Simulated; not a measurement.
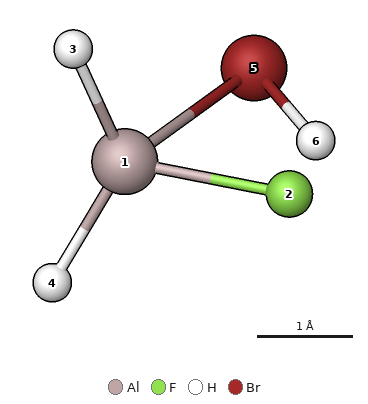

*The structure as given in the input (ball-and-stick view, seen at a tilt; atoms are numbered from 1 in the order of the input). Sticks mark near contacts.*

Bond lengths as drawn: Al–Br 2.62 Å, Al–F 1.80 Å, Al–H 1.56 Å and Br–H 1.63 Å.

Molecular dynamics of AlH₃BrF (part 1 of 3)

AlH₃BrF, computed with RHF/def2-SVP.

It belongs to a series of runs on one base structure; here: dynamics from the highest image of the converged band. Figures and captions count atoms from 1; the log counts them from 0 in places.

## Input file
```yaml
crystal:
  periodic: [false, false, false]
  atoms:
    - { symbol: Al, position_ang: [0.010788, -0.168528, -0.015676] }
    - { symbol: F, position_ang: [0.019131, 0.001954, 1.773366] }
    - { symbol: H, position_ang: [1.403362, 0.1579, -0.643539] }
    - { symbol: H, position_ang: [-1.407508, 0.08414, -0.619816] }
    - { symbol: Br, position_ang: [0.086134, -2.59949, 0.970919] }
    - { symbol: H, position_ang: [0.053794, -1.233376, 1.853648] }
basis:
  gaussian: { orbitals: def2-SVP }
hamiltonian:
  xc: hf
md:
  timestep: 0.5
  n_steps: 200
  ensemble: nve
  temperature: 100.0
  initial_velocities: maxwell_boltzmann
  seed: 7200
```

Run on 1 thread of Arm Neoverse V2, 24 GiB of memory available, shared host.

Command:
```bash
dft run input.yaml --threads 1 --pin off --max-ram 2048MiB --backend cpu --events-out ev --progress --plain --runs-dir out
```

## Output
```
Engine: dft, aarch64-unknown-linux-gnu
Functional definition: HF
  exchange = exact_x
  correlation = 0
803 factors; integrals over basis functions are off by at most 4.0e-4 eV
mean field evaluation 1: about -79322.4172 eV, gradient 2.3e1 eV
mean field evaluation 2: about -79322.4406 eV, gradient 2.3e1 eV
mean field evaluation 4: about -79323.6613 eV, gradient 1.8e0 eV
mean field evaluation 8: about -79323.6770 eV, gradient 7.3e-5 eV
mean field -79323.67695510 eV, -2915.0913605805 hartree, gradient 1.7e-5 eV, S^2 0.000000; 0 other end points of the search recorded, 0 dependent functions left out
the calculation of the forces begins
reference -79323.67695510 eV, -2915.0913605805 hartree; 30, 30 occupied and 49, 49 virtual orbitals, 803 factors
md step     0: t =     0.00 fs  T =   100.0 K  F+E_penalty+E_count = -79323.67695510 eV  E_kin = 0.051704 eV  conserved = -79323.62525110 eV  (32 SCF iters)
these checks for a lower state are left out or cut short: starts, cluster_reference, orbital_swaps, neighbouring_geometries, increment
803 factors; integrals over basis functions are off by at most 4.2e-4 eV
mean field evaluation 16: about -79323.6770 eV, gradient 2.6e-3 eV
mean field -79323.67702941 eV, -2915.0913633115 hartree, gradient 2.9e-5 eV, S^2 0.000000; 0 other end points of the search recorded, 0 dependent functions left out
the calculation of the forces begins
reference -79323.67702941 eV, -2915.0913633115 hartree; 30, 30 occupied and 49, 49 virtual orbitals, 803 factors
md step     1: t =     0.50 fs  T =   100.1 K  F+E_penalty+E_count = -79323.67702941 eV  E_kin = 0.051780 eV  conserved = -79323.62524944 eV  (33 SCF iters)
[... from here on the SCF iterations and repeated set-up lines of each step are left out, up to the last step ...]
md step     2: t =     1.00 fs  T =   101.0 K  F+E_penalty+E_count = -79323.67744126 eV  E_kin = 0.052197 eV  conserved = -79323.62524399 eV  (33 SCF iters)
md step     3: t =     1.50 fs  T =   102.6 K  F+E_penalty+E_count = -79323.67828810 eV  E_kin = 0.053054 eV  conserved = -79323.62523409 eV  (33 SCF iters)
md step     4: t =     2.00 fs  T =   105.4 K  F+E_penalty+E_count = -79323.67973570 eV  E_kin = 0.054515 eV  conserved = -79323.62522051 eV  (34 SCF iters)
md step     5: t =     2.50 fs  T =   109.9 K  F+E_penalty+E_count = -79323.68201140 eV  E_kin = 0.056807 eV  conserved = -79323.62520396 eV  (33 SCF iters)
md step     6: t =     3.00 fs  T =   116.5 K  F+E_penalty+E_count = -79323.68539508 eV  E_kin = 0.060209 eV  conserved = -79323.62518559 eV  (33 SCF iters)
md step     7: t =     3.50 fs  T =   125.8 K  F+E_penalty+E_count = -79323.69020296 eV  E_kin = 0.065036 eV  conserved = -79323.62516680 eV  (33 SCF iters)
md step     8: t =     4.00 fs  T =   138.5 K  F+E_penalty+E_count = -79323.69676364 eV  E_kin = 0.071612 eV  conserved = -79323.62515203 eV  (33 SCF iters)
md step     9: t =     4.50 fs  T =   155.2 K  F+E_penalty+E_count = -79323.70536974 eV  E_kin = 0.080223 eV  conserved = -79323.62514641 eV  (33 SCF iters)
md step    10: t =     5.00 fs  T =   176.1 K  F+E_penalty+E_count = -79323.71620270 eV  E_kin = 0.091044 eV  conserved = -79323.62515878 eV  (33 SCF iters)
md step    11: t =     5.50 fs  T =   201.2 K  F+E_penalty+E_count = -79323.72920911 eV  E_kin = 0.104007 eV  conserved = -79323.62520261 eV  (32 SCF iters)
md step    12: t =     6.00 fs  T =   229.4 K  F+E_penalty+E_count = -79323.74392044 eV  E_kin = 0.118626 eV  conserved = -79323.62529447 eV  (31 SCF iters)
md step    13: t =     6.50 fs  T =   258.8 K  F+E_penalty+E_count = -79323.75923771 eV  E_kin = 0.133789 eV  conserved = -79323.62544852 eV  (31 SCF iters)
md step    14: t =     7.00 fs  T =   285.5 K  F+E_penalty+E_count = -79323.77327086 eV  E_kin = 0.147610 eV  conserved = -79323.62566135 eV  (31 SCF iters)
md step    15: t =     7.50 fs  T =   304.7 K  F+E_penalty+E_count = -79323.78344910 eV  E_kin = 0.157560 eV  conserved = -79323.62588960 eV  (31 SCF iters)
md step    16: t =     8.00 fs  T =   311.8 K  F+E_penalty+E_count = -79323.78722883 eV  E_kin = 0.161200 eV  conserved = -79323.62602858 eV  (31 SCF iters)
md step    17: t =     8.50 fs  T =   305.0 K  F+E_penalty+E_count = -79323.78363792 eV  E_kin = 0.157703 eV  conserved = -79323.62593458 eV  (31 SCF iters)
md step    18: t =     9.00 fs  T =   289.5 K  F+E_penalty+E_count = -79323.77523973 eV  E_kin = 0.149708 eV  conserved = -79323.62553168 eV  (31 SCF iters)
md step    19: t =     9.50 fs  T =   278.4 K  F+E_penalty+E_count = -79323.76892197 eV  E_kin = 0.143954 eV  conserved = -79323.62496820 eV  (32 SCF iters)
md step    20: t =    10.00 fs  T =   287.8 K  F+E_penalty+E_count = -79323.77343190 eV  E_kin = 0.148806 eV  conserved = -79323.62462588 eV  (32 SCF iters)
md step    21: t =    10.50 fs  T =   326.8 K  F+E_penalty+E_count = -79323.79380876 eV  E_kin = 0.168979 eV  conserved = -79323.62482975 eV  (31 SCF iters)
md step    22: t =    11.00 fs  T =   389.5 K  F+E_penalty+E_count = -79323.82687324 eV  E_kin = 0.201364 eV  conserved = -79323.62550884 eV  (31 SCF iters)
md step    23: t =    11.50 fs  T =   456.7 K  F+E_penalty+E_count = -79323.86235780 eV  E_kin = 0.236112 eV  conserved = -79323.62624572 eV  (31 SCF iters)
md step    24: t =    12.00 fs  T =   507.3 K  F+E_penalty+E_count = -79323.88895501 eV  E_kin = 0.262298 eV  conserved = -79323.62665668 eV  (31 SCF iters)
md step    25: t =    12.50 fs  T =   528.8 K  F+E_penalty+E_count = -79323.90005388 eV  E_kin = 0.273416 eV  conserved = -79323.62663742 eV  (32 SCF iters)
md step    26: t =    13.00 fs  T =   520.7 K  F+E_penalty+E_count = -79323.89555173 eV  E_kin = 0.269245 eV  conserved = -79323.62630691 eV  (32 SCF iters)
md step    27: t =    13.50 fs  T =   492.1 K  F+E_penalty+E_count = -79323.88029085 eV  E_kin = 0.254449 eV  conserved = -79323.62584188 eV  (32 SCF iters)
md step    28: t =    14.00 fs  T =   456.5 K  F+E_penalty+E_count = -79323.86142616 eV  E_kin = 0.236048 eV  conserved = -79323.62537857 eV  (32 SCF iters)
md step    29: t =    14.50 fs  T =   427.9 K  F+E_penalty+E_count = -79323.84625611 eV  E_kin = 0.221258 eV  conserved = -79323.62499817 eV  (32 SCF iters)
md step    30: t =    15.00 fs  T =   417.9 K  F+E_penalty+E_count = -79323.84083455 eV  E_kin = 0.216082 eV  conserved = -79323.62475236 eV  (32 SCF iters)
md step    31: t =    15.50 fs  T =   433.9 K  F+E_penalty+E_count = -79323.84905353 eV  E_kin = 0.224361 eV  conserved = -79323.62469264 eV  (32 SCF iters)
md step    32: t =    16.00 fs  T =   477.6 K  F+E_penalty+E_count = -79323.87180382 eV  E_kin = 0.246921 eV  conserved = -79323.62488284 eV  (32 SCF iters)
md step    33: t =    16.50 fs  T =   542.8 K  F+E_penalty+E_count = -79323.90604030 eV  E_kin = 0.280654 eV  conserved = -79323.62538621 eV  (32 SCF iters)
md step    34: t =    17.00 fs  T =   614.7 K  F+E_penalty+E_count = -79323.94401078 eV  E_kin = 0.317809 eV  conserved = -79323.62620224 eV  (31 SCF iters)
md step    35: t =    17.50 fs  T =   670.2 K  F+E_penalty+E_count = -79323.97365073 eV  E_kin = 0.346510 eV  conserved = -79323.62714056 eV  (31 SCF iters)
md step    36: t =    18.00 fs  T =   685.2 K  F+E_penalty+E_count = -79323.98197289 eV  E_kin = 0.354276 eV  conserved = -79323.62769679 eV  (31 SCF iters)
md step    37: t =    18.50 fs  T =   649.3 K  F+E_penalty+E_count = -79323.96288459 eV  E_kin = 0.335689 eV  conserved = -79323.62719586 eV  (31 SCF iters)
md step    38: t =    19.00 fs  T =   582.2 K  F+E_penalty+E_count = -79323.92655547 eV  E_kin = 0.301046 eV  conserved = -79323.62550961 eV  (31 SCF iters)
md step    39: t =    19.50 fs  T =   533.6 K  F+E_penalty+E_count = -79323.89971902 eV  E_kin = 0.275895 eV  conserved = -79323.62382393 eV  (31 SCF iters)
md step    40: t =    20.00 fs  T =   548.8 K  F+E_penalty+E_count = -79323.90754799 eV  E_kin = 0.283731 eV  conserved = -79323.62381669 eV  (33 SCF iters)
md step    41: t =    20.50 fs  T =   627.7 K  F+E_penalty+E_count = -79323.95007536 eV  E_kin = 0.324532 eV  conserved = -79323.62554321 eV  (32 SCF iters)
md step    42: t =    21.00 fs  T =   723.7 K  F+E_penalty+E_count = -79324.00151701 eV  E_kin = 0.374177 eV  conserved = -79323.62734020 eV  (31 SCF iters)
md step    43: t =    21.50 fs  T =   784.9 K  F+E_penalty+E_count = -79324.03373164 eV  E_kin = 0.405811 eV  conserved = -79323.62792073 eV  (31 SCF iters)
md step    44: t =    22.00 fs  T =   790.0 K  F+E_penalty+E_count = -79324.03577702 eV  E_kin = 0.408442 eV  conserved = -79323.62733498 eV  (31 SCF iters)
md step    45: t =    22.50 fs  T =   751.3 K  F+E_penalty+E_count = -79324.01473099 eV  E_kin = 0.388470 eV  conserved = -79323.62626057 eV  (31 SCF iters)
md step    46: t =    23.00 fs  T =   698.2 K  F+E_penalty+E_count = -79323.98622807 eV  E_kin = 0.360972 eV  conserved = -79323.62525608 eV  (32 SCF iters)
md step    47: t =    23.50 fs  T =   659.7 K  F+E_penalty+E_count = -79323.96570228 eV  E_kin = 0.341115 eV  conserved = -79323.62458769 eV  (32 SCF iters)
md step    48: t =    24.00 fs  T =   656.4 K  F+E_penalty+E_count = -79323.96371277 eV  E_kin = 0.339369 eV  conserved = -79323.62434422 eV  (24 SCF iters)
md step    49: t =    24.50 fs  T =   695.4 K  F+E_penalty+E_count = -79323.98413055 eV  E_kin = 0.359572 eV  conserved = -79323.62455869 eV  (25 SCF iters)
md step    50: t =    25.00 fs  T =   770.2 K  F+E_penalty+E_count = -79324.02348993 eV  E_kin = 0.398243 eV  conserved = -79323.62524660 eV  (32 SCF iters)
md step    51: t =    25.50 fs  T =   859.9 K  F+E_penalty+E_count = -79324.07095079 eV  E_kin = 0.444607 eV  conserved = -79323.62634341 eV  (32 SCF iters)
md step    52: t =    26.00 fs  T =   932.8 K  F+E_penalty+E_count = -79324.10982831 eV  E_kin = 0.482283 eV  conserved = -79323.62754520 eV  (32 SCF iters)
md step    53: t =    26.50 fs  T =   957.0 K  F+E_penalty+E_count = -79324.12295114 eV  E_kin = 0.494789 eV  conserved = -79323.62816250 eV  (31 SCF iters)
md step    54: t =    27.00 fs  T =   920.7 K  F+E_penalty+E_count = -79324.10338723 eV  E_kin = 0.476019 eV  conserved = -79323.62736870 eV  (31 SCF iters)
md step    55: t =    27.50 fs  T =   852.1 K  F+E_penalty+E_count = -79324.06577538 eV  E_kin = 0.440560 eV  conserved = -79323.62521514 eV  (32 SCF iters)
md step    56: t =    28.00 fs  T =   812.5 K  F+E_penalty+E_count = -79324.04354093 eV  E_kin = 0.420093 eV  conserved = -79323.62344773 eV  (32 SCF iters)
md step    57: t =    28.50 fs  T =   848.8 K  F+E_penalty+E_count = -79324.06281127 eV  E_kin = 0.438858 eV  conserved = -79323.62395283 eV  (32 SCF iters)
md step    58: t =    29.00 fs  T =   947.7 K  F+E_penalty+E_count = -79324.11616035 eV  E_kin = 0.489976 eV  conserved = -79323.62618428 eV  (32 SCF iters)
md step    59: t =    29.50 fs  T =  1048.6 K  F+E_penalty+E_count = -79324.17014429 eV  E_kin = 0.542194 eV  conserved = -79323.62795073 eV  (31 SCF iters)
md step    60: t =    30.00 fs  T =  1099.1 K  F+E_penalty+E_count = -79324.19640978 eV  E_kin = 0.568277 eV  conserved = -79323.62813310 eV  (31 SCF iters)
md step    61: t =    30.50 fs  T =  1087.7 K  F+E_penalty+E_count = -79324.18954549 eV  E_kin = 0.562376 eV  conserved = -79323.62716931 eV  (31 SCF iters)
md step    62: t =    31.00 fs  T =  1037.6 K  F+E_penalty+E_count = -79324.16239994 eV  E_kin = 0.536487 eV  conserved = -79323.62591284 eV  (32 SCF iters)
md step    63: t =    31.50 fs  T =   983.9 K  F+E_penalty+E_count = -79324.13365177 eV  E_kin = 0.508741 eV  conserved = -79323.62491084 eV  (32 SCF iters)
md step    64: t =    32.00 fs  T =   956.4 K  F+E_penalty+E_count = -79324.11888923 eV  E_kin = 0.494517 eV  conserved = -79323.62437219 eV  (32 SCF iters)
md step    65: t =    32.50 fs  T =   971.6 K  F+E_penalty+E_count = -79324.12669222 eV  E_kin = 0.502346 eV  conserved = -79323.62434656 eV  (24 SCF iters)
md step    66: t =    33.00 fs  T =  1030.1 K  F+E_penalty+E_count = -79324.15745707 eV  E_kin = 0.532612 eV  conserved = -79323.62484502 eV  (31 SCF iters)
md step    67: t =    33.50 fs  T =  1116.7 K  F+E_penalty+E_count = -79324.20322503 eV  E_kin = 0.577385 eV  conserved = -79323.62584042 eV  (32 SCF iters)
md step    68: t =    34.00 fs  T =  1201.8 K  F+E_penalty+E_count = -79324.24851196 eV  E_kin = 0.621368 eV  conserved = -79323.62714362 eV  (32 SCF iters)
md step    69: t =    34.50 fs  T =  1248.9 K  F+E_penalty+E_count = -79324.27394838 eV  E_kin = 0.645741 eV  conserved = -79323.62820767 eV  (31 SCF iters)
md step    70: t =    35.00 fs  T =  1232.3 K  F+E_penalty+E_count = -79324.26527821 eV  E_kin = 0.637153 eV  conserved = -79323.62812492 eV  (31 SCF iters)
md step    71: t =    35.50 fs  T =  1161.1 K  F+E_penalty+E_count = -79324.22666873 eV  E_kin = 0.600315 eV  conserved = -79323.62635324 eV  (31 SCF iters)
md step    72: t =    36.00 fs  T =  1088.6 K  F+E_penalty+E_count = -79324.18683138 eV  E_kin = 0.562845 eV  conserved = -79323.62398671 eV  (32 SCF iters)
md step    73: t =    36.50 fs  T =  1079.1 K  F+E_penalty+E_count = -79324.18129892 eV  E_kin = 0.557916 eV  conserved = -79323.62338308 eV  (32 SCF iters)
md step    74: t =    37.00 fs  T =  1148.2 K  F+E_penalty+E_count = -79324.21890484 eV  E_kin = 0.593673 eV  conserved = -79323.62523222 eV  (32 SCF iters)
md step    75: t =    37.50 fs  T =  1247.0 K  F+E_penalty+E_count = -79324.27231015 eV  E_kin = 0.644770 eV  conserved = -79323.62754002 eV  (31 SCF iters)
md step    76: t =    38.00 fs  T =  1310.1 K  F+E_penalty+E_count = -79324.30574478 eV  E_kin = 0.677350 eV  conserved = -79323.62839514 eV  (31 SCF iters)
md step    77: t =    38.50 fs  T =  1307.1 K  F+E_penalty+E_count = -79324.30353468 eV  E_kin = 0.675810 eV  conserved = -79323.62772448 eV  (31 SCF iters)
md step    78: t =    39.00 fs  T =  1251.3 K  F+E_penalty+E_count = -79324.27339867 eV  E_kin = 0.646982 eV  conserved = -79323.62641631 eV  (31 SCF iters)
md step    79: t =    39.50 fs  T =  1177.9 K  F+E_penalty+E_count = -79324.23423721 eV  E_kin = 0.609021 eV  conserved = -79323.62521651 eV  (31 SCF iters)
md step    80: t =    40.00 fs  T =  1121.7 K  F+E_penalty+E_count = -79324.20444984 eV  E_kin = 0.579983 eV  conserved = -79323.62446684 eV  (32 SCF iters)
md step    81: t =    40.50 fs  T =  1105.6 K  F+E_penalty+E_count = -79324.19588297 eV  E_kin = 0.571614 eV  conserved = -79323.62426903 eV  (25 SCF iters)
md step    82: t =    41.00 fs  T =  1135.4 K  F+E_penalty+E_count = -79324.21168815 eV  E_kin = 0.587039 eV  conserved = -79323.62464950 eV  (25 SCF iters)
md step    83: t =    41.50 fs  T =  1199.5 K  F+E_penalty+E_count = -79324.24578092 eV  E_kin = 0.620183 eV  conserved = -79323.62559785 eV  (33 SCF iters)
md step    84: t =    42.00 fs  T =  1269.5 K  F+E_penalty+E_count = -79324.28334571 eV  E_kin = 0.656386 eV  conserved = -79323.62696000 eV  (32 SCF iters)
md step    85: t =    42.50 fs  T =  1307.0 K  F+E_penalty+E_count = -79324.30397704 eV  E_kin = 0.675757 eV  conserved = -79323.62821960 eV  (31 SCF iters)
md step    86: t =    43.00 fs  T =  1280.3 K  F+E_penalty+E_count = -79324.29038978 eV  E_kin = 0.661978 eV  conserved = -79323.62841216 eV  (31 SCF iters)
md step    87: t =    43.50 fs  T =  1191.6 K  F+E_penalty+E_count = -79324.24285807 eV  E_kin = 0.616090 eV  conserved = -79323.62676805 eV  (31 SCF iters)
md step    88: t =    44.00 fs  T =  1091.9 K  F+E_penalty+E_count = -79324.18871116 eV  E_kin = 0.564546 eV  conserved = -79323.62416556 eV  (32 SCF iters)
md step    89: t =    44.50 fs  T =  1052.3 K  F+E_penalty+E_count = -79324.16725016 eV  E_kin = 0.544066 eV  conserved = -79323.62318370 eV  (24 SCF iters)
md step    90: t =    45.00 fs  T =  1098.2 K  F+E_penalty+E_count = -79324.19280601 eV  E_kin = 0.567821 eV  conserved = -79323.62498511 eV  (32 SCF iters)
md step    91: t =    45.50 fs  T =  1182.3 K  F+E_penalty+E_count = -79324.23885727 eV  E_kin = 0.611288 eV  conserved = -79323.62756925 eV  (31 SCF iters)
md step    92: t =    46.00 fs  T =  1232.2 K  F+E_penalty+E_count = -79324.26573610 eV  E_kin = 0.637086 eV  conserved = -79323.62864976 eV  (31 SCF iters)
md step    93: t =    46.50 fs  T =  1211.4 K  F+E_penalty+E_count = -79324.25433621 eV  E_kin = 0.626355 eV  conserved = -79323.62798136 eV  (31 SCF iters)
md step    94: t =    47.00 fs  T =  1132.7 K  F+E_penalty+E_count = -79324.21217107 eV  E_kin = 0.585635 eV  conserved = -79323.62653562 eV  (31 SCF iters)
md step    95: t =    47.50 fs  T =  1034.7 K  F+E_penalty+E_count = -79324.16018424 eV  E_kin = 0.535000 eV  conserved = -79323.62518417 eV  (32 SCF iters)
md step    96: t =    48.00 fs  T =   957.0 K  F+E_penalty+E_count = -79324.11915499 eV  E_kin = 0.494810 eV  conserved = -79323.62434544 eV  (32 SCF iters)
md step    97: t =    48.50 fs  T =   924.9 K  F+E_penalty+E_count = -79324.10236437 eV  E_kin = 0.478211 eV  conserved = -79323.62415335 eV  (24 SCF iters)
md step    98: t =    49.00 fs  T =   944.3 K  F+E_penalty+E_count = -79324.11287661 eV  E_kin = 0.488236 eV  conserved = -79323.62464074 eV  (32 SCF iters)
md step    99: t =    49.50 fs  T =  1000.2 K  F+E_penalty+E_count = -79324.14290742 eV  E_kin = 0.517136 eV  conserved = -79323.62577127 eV  (32 SCF iters)
md step   100: t =    50.00 fs  T =  1059.0 K  F+E_penalty+E_count = -79324.17482160 eV  E_kin = 0.547521 eV  conserved = -79323.62730052 eV  (31 SCF iters)
md step   101: t =    50.50 fs  T =  1077.8 K  F+E_penalty+E_count = -79324.18578955 eV  E_kin = 0.557257 eV  conserved = -79323.62853215 eV  (31 SCF iters)
md step   102: t =    51.00 fs  T =  1026.8 K  F+E_penalty+E_count = -79324.15920921 eV  E_kin = 0.530873 eV  conserved = -79323.62833638 eV  (31 SCF iters)
md step   103: t =    51.50 fs  T =   918.8 K  F+E_penalty+E_count = -79324.10117196 eV  E_kin = 0.475033 eV  conserved = -79323.62613912 eV  (31 SCF iters)
md step   104: t =    52.00 fs  T =   818.1 K  F+E_penalty+E_count = -79324.04648883 eV  E_kin = 0.422979 eV  conserved = -79323.62351016 eV  (32 SCF iters)
md step   105: t =    52.50 fs  T =   794.3 K  F+E_penalty+E_count = -79324.03400894 eV  E_kin = 0.410710 eV  conserved = -79323.62329877 eV  (34 SCF iters)
md step   106: t =    53.00 fs  T =   852.9 K  F+E_penalty+E_count = -79324.06675155 eV  E_kin = 0.440966 eV  conserved = -79323.62578526 eV  (31 SCF iters)
md step   107: t =    53.50 fs  T =   928.2 K  F+E_penalty+E_count = -79324.10816828 eV  E_kin = 0.479933 eV  conserved = -79323.62823547 eV  (31 SCF iters)
md step   108: t =    54.00 fs  T =   950.5 K  F+E_penalty+E_count = -79324.12018672 eV  E_kin = 0.491470 eV  conserved = -79323.62871639 eV  (31 SCF iters)
```

Run time: the run behind this (6 atoms in its input) took 3.2 min of wall time on one thread of Arm Neoverse V2. The machine was shared, so the time is rough. The program was a development build.
